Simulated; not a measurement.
# How the atoms sit in ZrPbO₃

ZrPbO₃ (space group R3̄c, No. 167); a = 5.842 Å and c = 14.160 Å. This is the relaxed structure, by PBEsol.

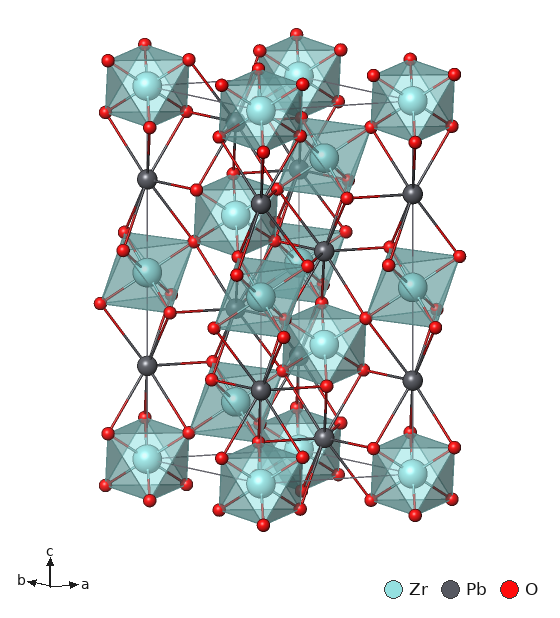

The Zr atoms sit inside the shaded polyhedra. The frame is the conventional cell. Atoms beyond the cell are drawn where they complete the neighbours of those inside.

Each Zr has six O neighbours, 2.09 Å away, at the corners of an octahedron. Around each Pb lie nine O, three at 2.53 Å and six at 2.93 Å. The ZrO₆ octahedra share corners with one another. Each O is bound to three Pb and two Zr. The bonds link all atoms into one three-dimensional net.

The conventional cell holds 6 formula units in 418.6 Å³, which makes a density of 8.25 g/cm³. This arrangement was built for the calculation; it isn't taken from a measured crystal.

The run (cell relaxation, PBEsol, ZrPbO3, 10 atoms, k-mesh 6×6×6, cutoff 420 eV) took 4 s on 8 threads of Arm Neoverse V2, shared host.
